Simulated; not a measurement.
# SbCl$_{3}$ (charge +1): single-point calculation

- system: SbCl$_{3}$, charge +1, multiplicity 2
- method: PBE0/def2-SVPD, UKS, core potentials def2-SVPD

The geometry is that of the parent species in another charge or spin state. The geometry comes from this level: PBE0-D4/def2-TZVP.

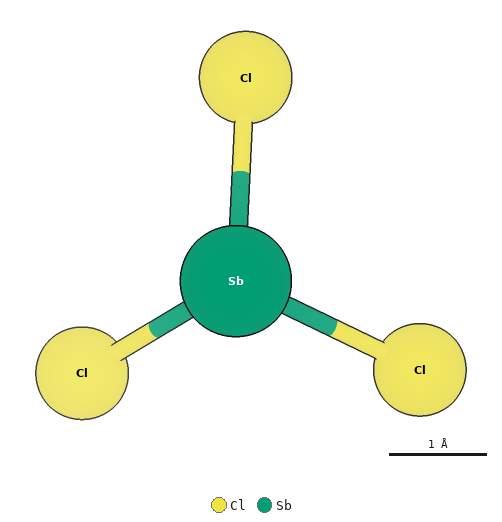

Fig. 1: The structure as given in the input (ball-and-stick view, seen on its broad side). Sticks mark near contacts. Bond lengths as drawn: Cl–Sb 2.33 Å.

### Input
```yaml
crystal:
  periodic: [false, false, false]
  atoms:
    - {symbol: Cl, position_ang: [0.486600, 0.283700, 1.965000]}
    - {symbol: Sb, position_ang: [0.805900, -0.223900, -0.290800]}
    - {symbol: Cl, position_ang: [-0.943900, -1.752700, -0.512500]}
    - {symbol: Cl, position_ang: [-0.293000, 1.632500, -1.182100]}
basis:
  gaussian:
    orbitals: def2-SVPD
total_charge: 1
magnetization:
  spin_polarized: true
  initial_magnetization: 1
hamiltonian:
  xc: pbe0
accuracy: high
output: {orbitals: {seedname: orbitals}}
```

Launch command:
```bash
dft run molecule.yaml --threads 1 --pin off --max-ram 2610MiB --events-out events.jsonl --progress --plain --runs-dir runs
```

### What the program printed
```
Functional definition: PBE0
  name "PBE0"
  parameter a = 0.25
  parameter kappa = 0.804
  parameter beta = 0.06672455060314922
  exchange = (1 - a)*pbe_x(kappa = kappa, mu = beta*pi^2/3) + a*exact_x
  correlation = pbe_c(beta = beta)
2258 factors; integrals over basis functions are off by at most 3.2e-9 eV
mean field evaluation 1: about -44069.9321 eV, gradient 2.7e1 eV
mean field evaluation 2: about -44059.9355 eV, gradient 5.0e1 eV
mean field evaluation 4: about -44074.6569 eV, gradient 1.9e0 eV
mean field evaluation 8: about -44074.7932 eV, gradient 1.4e-1 eV
mean field evaluation 16: about -44074.7935 eV, gradient 2.4e-4 eV
mean field evaluation 32: about -44074.6859 eV, gradient 7.9e-1 eV
mean field -44074.79347008 eV, -1619.7187850576 hartree, gradient 9.9e-8 eV, S^2 0.760534; 5 other end points of the search recorded, 0 dependent functions left out
reference -44074.79347289 eV, -1619.7187851607 hartree; 37, 36 occupied and 76, 77 virtual orbitals, 2258 factors
Total energy: -44074.79347289 eV, -1619.7187851607 hartree
```

### Results in brief

| quantity | value |
| --- | --- |
| outcome | converged |
| total energy | −1619.718785 hartree |
| basis functions | 113 |
| ⟨S²⟩ | 0.761 |
| SCF solution under orbital rotations | stable |
| HOMO (either spin) | −14.82 eV |
| LUMO (either spin) | −12.59 eV |
| hardware | 1 thread of Arm Neoverse V1, 24 GiB of memory available, shared host |
| wall time | 38 s |
| peak memory | 0.67 GiB |
